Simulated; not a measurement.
Molecular dynamics of GeNH6OF (part 1 of 3)

The run: molecular dynamics of GeNH6OF. Method and program: RKS B3LYP/def2-SVP.

It belongs to a series of runs on one base structure; here: dynamics from the highest image of the converged band. Figures and captions count atoms from 1; the log counts them from 0 in places.

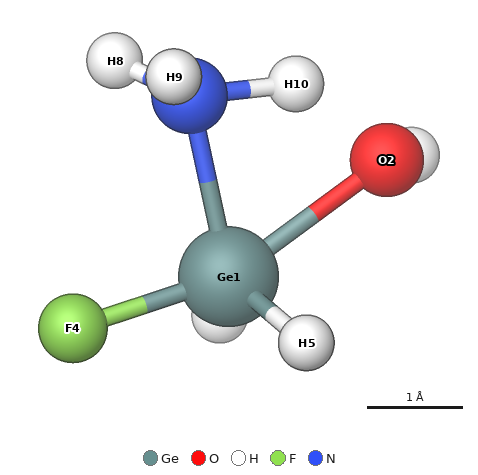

*The starting structure (ball-and-stick view, seen at a tilt; atoms are numbered from 1 in the order of the input). Sticks mark near contacts.*

The input
```yaml
crystal:
  periodic: [false, false, false]
  atoms:
    - { symbol: Ge, position_ang: [0.12567, -0.19732, 0.024442] }
    - { symbol: O, position_ang: [-0.421836, -0.302513, 2.065625] }
    - { symbol: H, position_ang: [-1.302374, -0.65514, 2.252851] }
    - { symbol: F, position_ang: [0.945646, -0.505303, -1.54101] }
    - { symbol: H, position_ang: [0.531166, 1.263114, 0.224422] }
    - { symbol: H, position_ang: [-1.264398, -0.716216, -0.377552] }
    - { symbol: "N", position_ang: [1.282432, -1.492928, 0.992927] }
    - { symbol: H, position_ang: [1.23033, -2.443624, 0.623028] }
    - { symbol: H, position_ang: [2.267652, -1.22642, 1.043044] }
    - { symbol: H, position_ang: [0.541114, -1.173752, 1.893622] }
basis:
  gaussian: { orbitals: def2-SVP }
hamiltonian:
  xc: b3lyp
md:
  timestep: 0.5
  n_steps: 200
  ensemble: nve
  temperature: 300.0
  initial_velocities: maxwell_boltzmann
  seed: 6519
```

Machine: 2 threads of Arm Neoverse V2, 24 GiB of memory available, shared host.

Run as:
```bash
dft run input.yaml --threads 2 --pin off --max-ram 3072MiB --backend cpu --events-out ev --progress --plain --runs-dir out
```

Log
```
Engine: dft, aarch64-unknown-linux-gnu
Functional definition: B3LYP
  parameter a0 = 0.2
  parameter ax = 0.72
  parameter ac = 0.81
  exchange = (1 - a0 - ax)*slater_x + ax*b88_x + a0*exact_x
  correlation = (1 - ac)*vwn_rpa_c + ac*lyp_c
1105 factors; integrals over basis functions are off by at most 3.7e-4 eV
mean field evaluation 1: about -62850.3181 eV, gradient 7.5e1 eV
mean field evaluation 2: about -62832.5890 eV, gradient 1.2e2 eV
mean field evaluation 4: about -62859.7109 eV, gradient 7.7e0 eV
mean field evaluation 8: about -62859.8363 eV, gradient 9.3e-2 eV
mean field -62859.83633436 eV, -2310.0563773603 hartree, gradient 2.2e-5 eV, S^2 0.000000; 0 other end points of the search recorded, 0 dependent functions left out
the calculation of the forces begins
reference -62859.83656885 eV, -2310.0563859777 hartree; 31, 31 occupied and 73, 73 virtual orbitals, 1105 factors
md step     0: t =     0.00 fs  T =   300.0 K  F+E_penalty+E_count = -62859.83633436 eV  E_kin = 0.310224 eV  conserved = -62859.52611036 eV  (25 SCF iters)
these checks for a lower state are left out or cut short: starts, cluster_reference, orbital_swaps, neighbouring_geometries, increment
1105 factors; integrals over basis functions are off by at most 4.0e-4 eV
mean field evaluation 16: about -62859.8157 eV, gradient 1.2e0 eV
mean field -62859.82970922 eV, -2310.0561338908 hartree, gradient 8.6e-6 eV, S^2 0.000000; 0 other end points of the search recorded, 0 dependent functions left out
the calculation of the forces begins
reference -62859.82994449 eV, -2310.0561425371 hartree; 31, 31 occupied and 73, 73 virtual orbitals, 1105 factors
md step     1: t =     0.50 fs  T =   293.7 K  F+E_penalty+E_count = -62859.82970922 eV  E_kin = 0.303750 eV  conserved = -62859.52595915 eV  (30 SCF iters)
[... from here on the SCF iterations and repeated set-up lines of each step are left out, up to the last step ...]
md step     2: t =     1.00 fs  T =   276.9 K  F+E_penalty+E_count = -62859.81195492 eV  E_kin = 0.286299 eV  conserved = -62859.52565579 eV  (30 SCF iters)
md step     3: t =     1.50 fs  T =   253.7 K  F+E_penalty+E_count = -62859.78768613 eV  E_kin = 0.262375 eV  conserved = -62859.52531121 eV  (30 SCF iters)
md step     4: t =     2.00 fs  T =   229.4 K  F+E_penalty+E_count = -62859.76224893 eV  E_kin = 0.237225 eV  conserved = -62859.52502422 eV  (30 SCF iters)
md step     5: t =     2.50 fs  T =   208.2 K  F+E_penalty+E_count = -62859.74014716 eV  E_kin = 0.215290 eV  conserved = -62859.52485707 eV  (30 SCF iters)
md step     6: t =     3.00 fs  T =   192.6 K  F+E_penalty+E_count = -62859.72403282 eV  E_kin = 0.199206 eV  conserved = -62859.52482667 eV  (30 SCF iters)
md step     7: t =     3.50 fs  T =   183.3 K  F+E_penalty+E_count = -62859.71442061 eV  E_kin = 0.189510 eV  conserved = -62859.52491096 eV  (30 SCF iters)
md step     8: t =     4.00 fs  T =   178.9 K  F+E_penalty+E_count = -62859.71004842 eV  E_kin = 0.184993 eV  conserved = -62859.52505501 eV  (30 SCF iters)
md step     9: t =     4.50 fs  T =   177.5 K  F+E_penalty+E_count = -62859.70871587 eV  E_kin = 0.183523 eV  conserved = -62859.52519311 eV  (30 SCF iters)
md step    10: t =     5.00 fs  T =   177.1 K  F+E_penalty+E_count = -62859.70834843 eV  E_kin = 0.183090 eV  conserved = -62859.52525891 eV  (27 SCF iters)
md step    11: t =     5.50 fs  T =   176.8 K  F+E_penalty+E_count = -62859.70803104 eV  E_kin = 0.182820 eV  conserved = -62859.52521055 eV  (27 SCF iters)
md step    12: t =     6.00 fs  T =   177.5 K  F+E_penalty+E_count = -62859.70860488 eV  E_kin = 0.183537 eV  conserved = -62859.52506784 eV  (27 SCF iters)
md step    13: t =     6.50 fs  T =   181.2 K  F+E_penalty+E_count = -62859.71234077 eV  E_kin = 0.187422 eV  conserved = -62859.52491879 eV  (27 SCF iters)
md step    14: t =     7.00 fs  T =   190.2 K  F+E_penalty+E_count = -62859.72155381 eV  E_kin = 0.196667 eV  conserved = -62859.52488691 eV  (26 SCF iters)
md step    15: t =     7.50 fs  T =   204.7 K  F+E_penalty+E_count = -62859.73674182 eV  E_kin = 0.211695 eV  conserved = -62859.52504712 eV  (27 SCF iters)
md step    16: t =     8.00 fs  T =   222.6 K  F+E_penalty+E_count = -62859.75550019 eV  E_kin = 0.230142 eV  conserved = -62859.52535814 eV  (27 SCF iters)
md step    17: t =     8.50 fs  T =   239.3 K  F+E_penalty+E_count = -62859.77317815 eV  E_kin = 0.247501 eV  conserved = -62859.52567757 eV  (26 SCF iters)
md step    18: t =     9.00 fs  T =   250.6 K  F+E_penalty+E_count = -62859.78502284 eV  E_kin = 0.259167 eV  conserved = -62859.52585546 eV  (27 SCF iters)
md step    19: t =     9.50 fs  T =   254.0 K  F+E_penalty+E_count = -62859.78846867 eV  E_kin = 0.262648 eV  conserved = -62859.52582071 eV  (27 SCF iters)
md step    20: t =    10.00 fs  T =   250.1 K  F+E_penalty+E_count = -62859.78426719 eV  E_kin = 0.258663 eV  conserved = -62859.52560391 eV  (27 SCF iters)
md step    21: t =    10.50 fs  T =   242.5 K  F+E_penalty+E_count = -62859.77605888 eV  E_kin = 0.250754 eV  conserved = -62859.52530448 eV  (26 SCF iters)
md step    22: t =    11.00 fs  T =   235.8 K  F+E_penalty+E_count = -62859.76887636 eV  E_kin = 0.243845 eV  conserved = -62859.52503093 eV  (26 SCF iters)
md step    23: t =    11.50 fs  T =   234.6 K  F+E_penalty+E_count = -62859.76744724 eV  E_kin = 0.242591 eV  conserved = -62859.52485638 eV  (26 SCF iters)
md step    24: t =    12.00 fs  T =   241.9 K  F+E_penalty+E_count = -62859.77499372 eV  E_kin = 0.250190 eV  conserved = -62859.52480395 eV  (26 SCF iters)
md step    25: t =    12.50 fs  T =   259.1 K  F+E_penalty+E_count = -62859.79278471 eV  E_kin = 0.267924 eV  conserved = -62859.52486101 eV  (26 SCF iters)
md step    26: t =    13.00 fs  T =   285.5 K  F+E_penalty+E_count = -62859.82023872 eV  E_kin = 0.295227 eV  conserved = -62859.52501130 eV  (25 SCF iters)
md step    27: t =    13.50 fs  T =   319.0 K  F+E_penalty+E_count = -62859.85514011 eV  E_kin = 0.329889 eV  conserved = -62859.52525098 eV  (26 SCF iters)
md step    28: t =    14.00 fs  T =   356.0 K  F+E_penalty+E_count = -62859.89374892 eV  E_kin = 0.368179 eV  conserved = -62859.52556953 eV  (27 SCF iters)
md step    29: t =    14.50 fs  T =   391.8 K  F+E_penalty+E_count = -62859.93109819 eV  E_kin = 0.405194 eV  conserved = -62859.52590401 eV  (27 SCF iters)
md step    30: t =    15.00 fs  T =   421.5 K  F+E_penalty+E_count = -62859.96203600 eV  E_kin = 0.435897 eV  conserved = -62859.52613922 eV  (27 SCF iters)
md step    31: t =    15.50 fs  T =   441.7 K  F+E_penalty+E_count = -62859.98295734 eV  E_kin = 0.456779 eV  conserved = -62859.52617820 eV  (27 SCF iters)
md step    32: t =    16.00 fs  T =   451.8 K  F+E_penalty+E_count = -62859.99320675 eV  E_kin = 0.467183 eV  conserved = -62859.52602374 eV  (27 SCF iters)
md step    33: t =    16.50 fs  T =   453.8 K  F+E_penalty+E_count = -62859.99501578 eV  E_kin = 0.469235 eV  conserved = -62859.52578066 eV  (27 SCF iters)
md step    34: t =    17.00 fs  T =   451.0 K  F+E_penalty+E_count = -62859.99198470 eV  E_kin = 0.466419 eV  conserved = -62859.52556525 eV  (27 SCF iters)
md step    35: t =    17.50 fs  T =   446.7 K  F+E_penalty+E_count = -62859.98738481 eV  E_kin = 0.461967 eV  conserved = -62859.52541810 eV  (27 SCF iters)
md step    36: t =    18.00 fs  T =   443.1 K  F+E_penalty+E_count = -62859.98352531 eV  E_kin = 0.458222 eV  conserved = -62859.52530301 eV  (27 SCF iters)
md step    37: t =    18.50 fs  T =   442.0 K  F+E_penalty+E_count = -62859.98223246 eV  E_kin = 0.457059 eV  conserved = -62859.52517307 eV  (26 SCF iters)
md step    38: t =    19.00 fs  T =   445.3 K  F+E_penalty+E_count = -62859.98551153 eV  E_kin = 0.460482 eV  conserved = -62859.52502923 eV  (27 SCF iters)
md step    39: t =    19.50 fs  T =   455.1 K  F+E_penalty+E_count = -62859.99554891 eV  E_kin = 0.470632 eV  conserved = -62859.52491733 eV  (27 SCF iters)
md step    40: t =    20.00 fs  T =   473.0 K  F+E_penalty+E_count = -62860.01400223 eV  E_kin = 0.489100 eV  conserved = -62859.52490179 eV  (26 SCF iters)
md step    41: t =    20.50 fs  T =   499.0 K  F+E_penalty+E_count = -62860.04105756 eV  E_kin = 0.516038 eV  conserved = -62859.52501948 eV  (26 SCF iters)
md step    42: t =    21.00 fs  T =   531.5 K  F+E_penalty+E_count = -62860.07488359 eV  E_kin = 0.549629 eV  conserved = -62859.52525491 eV  (26 SCF iters)
md step    43: t =    21.50 fs  T =   567.0 K  F+E_penalty+E_count = -62860.11186951 eV  E_kin = 0.586327 eV  conserved = -62859.52554216 eV  (26 SCF iters)
md step    44: t =    22.00 fs  T =   601.4 K  F+E_penalty+E_count = -62860.14766935 eV  E_kin = 0.621889 eV  conserved = -62859.52578033 eV  (26 SCF iters)
md step    45: t =    22.50 fs  T =   631.3 K  F+E_penalty+E_count = -62860.17868749 eV  E_kin = 0.652792 eV  conserved = -62859.52589504 eV  (26 SCF iters)
md step    46: t =    23.00 fs  T =   654.9 K  F+E_penalty+E_count = -62860.20314657 eV  E_kin = 0.677248 eV  conserved = -62859.52589877 eV  (26 SCF iters)
md step    47: t =    23.50 fs  T =   672.1 K  F+E_penalty+E_count = -62860.22087609 eV  E_kin = 0.694981 eV  conserved = -62859.52589522 eV  (26 SCF iters)
md step    48: t =    24.00 fs  T =   682.6 K  F+E_penalty+E_count = -62860.23183221 eV  E_kin = 0.705849 eV  conserved = -62859.52598302 eV  (26 SCF iters)
md step    49: t =    24.50 fs  T =   685.3 K  F+E_penalty+E_count = -62860.23475175 eV  E_kin = 0.708618 eV  conserved = -62859.52613375 eV  (26 SCF iters)
md step    50: t =    25.00 fs  T =   678.3 K  F+E_penalty+E_count = -62860.22759588 eV  E_kin = 0.701397 eV  conserved = -62859.52619863 eV  (27 SCF iters)
md step    51: t =    25.50 fs  T =   661.1 K  F+E_penalty+E_count = -62860.20966529 eV  E_kin = 0.683613 eV  conserved = -62859.52605263 eV  (26 SCF iters)
md step    52: t =    26.00 fs  T =   636.0 K  F+E_penalty+E_count = -62860.18337238 eV  E_kin = 0.657659 eV  conserved = -62859.52571330 eV  (30 SCF iters)
md step    53: t =    26.50 fs  T =   608.0 K  F+E_penalty+E_count = -62860.15399106 eV  E_kin = 0.628676 eV  conserved = -62859.52531466 eV  (30 SCF iters)
md step    54: t =    27.00 fs  T =   582.9 K  F+E_penalty+E_count = -62860.12771597 eV  E_kin = 0.602725 eV  conserved = -62859.52499084 eV  (30 SCF iters)
md step    55: t =    27.50 fs  T =   565.5 K  F+E_penalty+E_count = -62860.10962399 eV  E_kin = 0.584816 eV  conserved = -62859.52480810 eV  (29 SCF iters)
md step    56: t =    28.00 fs  T =   558.8 K  F+E_penalty+E_count = -62860.10260200 eV  E_kin = 0.577832 eV  conserved = -62859.52476973 eV  (30 SCF iters)
md step    57: t =    28.50 fs  T =   563.2 K  F+E_penalty+E_count = -62860.10722500 eV  E_kin = 0.582370 eV  conserved = -62859.52485465 eV  (26 SCF iters)
md step    58: t =    29.00 fs  T =   577.3 K  F+E_penalty+E_count = -62860.12206264 eV  E_kin = 0.597023 eV  conserved = -62859.52503966 eV  (30 SCF iters)
md step    59: t =    29.50 fs  T =   598.4 K  F+E_penalty+E_count = -62860.14406732 eV  E_kin = 0.618765 eV  conserved = -62859.52530207 eV  (30 SCF iters)
md step    60: t =    30.00 fs  T =   622.2 K  F+E_penalty+E_count = -62860.16900339 eV  E_kin = 0.643398 eV  conserved = -62859.52560565 eV  (30 SCF iters)
md step    61: t =    30.50 fs  T =   644.2 K  F+E_penalty+E_count = -62860.19209091 eV  E_kin = 0.666205 eV  conserved = -62859.52588635 eV  (30 SCF iters)
md step    62: t =    31.00 fs  T =   660.5 K  F+E_penalty+E_count = -62860.20907368 eV  E_kin = 0.683028 eV  conserved = -62859.52604588 eV  (30 SCF iters)
md step    63: t =    31.50 fs  T =   668.9 K  F+E_penalty+E_count = -62860.21773116 eV  E_kin = 0.691742 eV  conserved = -62859.52598946 eV  (30 SCF iters)
md step    64: t =    32.00 fs  T =   670.7 K  F+E_penalty+E_count = -62860.21922994 eV  E_kin = 0.693520 eV  conserved = -62859.52570995 eV  (29 SCF iters)
md step    65: t =    32.50 fs  T =   669.8 K  F+E_penalty+E_count = -62860.21804011 eV  E_kin = 0.692675 eV  conserved = -62859.52536497 eV  (30 SCF iters)
md step    66: t =    33.00 fs  T =   671.4 K  F+E_penalty+E_count = -62860.21944683 eV  E_kin = 0.694236 eV  conserved = -62859.52521128 eV  (30 SCF iters)
md step    67: t =    33.50 fs  T =   677.3 K  F+E_penalty+E_count = -62860.22578215 eV  E_kin = 0.700406 eV  conserved = -62859.52537592 eV  (30 SCF iters)
md step    68: t =    34.00 fs  T =   685.6 K  F+E_penalty+E_count = -62860.23463372 eV  E_kin = 0.708930 eV  conserved = -62859.52570395 eV  (30 SCF iters)
md step    69: t =    34.50 fs  T =   691.6 K  F+E_penalty+E_count = -62860.24111664 eV  E_kin = 0.715221 eV  conserved = -62859.52589545 eV  (30 SCF iters)
md step    70: t =    35.00 fs  T =   692.8 K  F+E_penalty+E_count = -62860.24224467 eV  E_kin = 0.716458 eV  conserved = -62859.52578687 eV  (30 SCF iters)
md step    71: t =    35.50 fs  T =   690.4 K  F+E_penalty+E_count = -62860.23937476 eV  E_kin = 0.713901 eV  conserved = -62859.52547368 eV  (30 SCF iters)
md step    72: t =    36.00 fs  T =   688.3 K  F+E_penalty+E_count = -62860.23696073 eV  E_kin = 0.711786 eV  conserved = -62859.52517518 eV  (29 SCF iters)
md step    73: t =    36.50 fs  T =   690.8 K  F+E_penalty+E_count = -62860.23938214 eV  E_kin = 0.714338 eV  conserved = -62859.52504462 eV  (26 SCF iters)
md step    74: t =    37.00 fs  T =   699.7 K  F+E_penalty+E_count = -62860.24860148 eV  E_kin = 0.723505 eV  conserved = -62859.52509672 eV  (26 SCF iters)
md step    75: t =    37.50 fs  T =   714.2 K  F+E_penalty+E_count = -62860.26384265 eV  E_kin = 0.738587 eV  conserved = -62859.52525526 eV  (26 SCF iters)
md step    76: t =    38.00 fs  T =   732.2 K  F+E_penalty+E_count = -62860.28262960 eV  E_kin = 0.757183 eV  conserved = -62859.52544640 eV  (27 SCF iters)
md step    77: t =    38.50 fs  T =   750.7 K  F+E_penalty+E_count = -62860.30190464 eV  E_kin = 0.776266 eV  conserved = -62859.52563866 eV  (27 SCF iters)
md step    78: t =    39.00 fs  T =   766.6 K  F+E_penalty+E_count = -62860.31859475 eV  E_kin = 0.792771 eV  conserved = -62859.52582353 eV  (27 SCF iters)
md step    79: t =    39.50 fs  T =   777.4 K  F+E_penalty+E_count = -62860.32984635 eV  E_kin = 0.803871 eV  conserved = -62859.52597509 eV  (27 SCF iters)
md step    80: t =    40.00 fs  T =   780.9 K  F+E_penalty+E_count = -62860.33350896 eV  E_kin = 0.807485 eV  conserved = -62859.52602346 eV  (26 SCF iters)
md step    81: t =    40.50 fs  T =   776.8 K  F+E_penalty+E_count = -62860.32920172 eV  E_kin = 0.803320 eV  conserved = -62859.52588125 eV  (27 SCF iters)
md step    82: t =    41.00 fs  T =   767.8 K  F+E_penalty+E_count = -62860.31953032 eV  E_kin = 0.794004 eV  conserved = -62859.52552672 eV  (26 SCF iters)
md step    83: t =    41.50 fs  T =   759.2 K  F+E_penalty+E_count = -62860.31020190 eV  E_kin = 0.785105 eV  conserved = -62859.52509726 eV  (30 SCF iters)
md step    84: t =    42.00 fs  T =   757.1 K  F+E_penalty+E_count = -62860.30780682 eV  E_kin = 0.782944 eV  conserved = -62859.52486242 eV  (26 SCF iters)
md step    85: t =    42.50 fs  T =   764.7 K  F+E_penalty+E_count = -62860.31581922 eV  E_kin = 0.790797 eV  conserved = -62859.52502210 eV  (29 SCF iters)
md step    86: t =    43.00 fs  T =   779.7 K  F+E_penalty+E_count = -62860.33177663 eV  E_kin = 0.806280 eV  conserved = -62859.52549639 eV  (29 SCF iters)
md step    87: t =    43.50 fs  T =   795.4 K  F+E_penalty+E_count = -62860.34852374 eV  E_kin = 0.822554 eV  conserved = -62859.52597001 eV  (26 SCF iters)
md step    88: t =    44.00 fs  T =   805.2 K  F+E_penalty+E_count = -62860.35884466 eV  E_kin = 0.832683 eV  conserved = -62859.52616176 eV  (28 SCF iters)
```

Timing: the B3LYP/def2-SVP dynamics run behind this (10 atoms in its input) took 7.9 min of wall time on 2 threads of Arm Neoverse V2. The machine was shared with other jobs. The program was a development build.
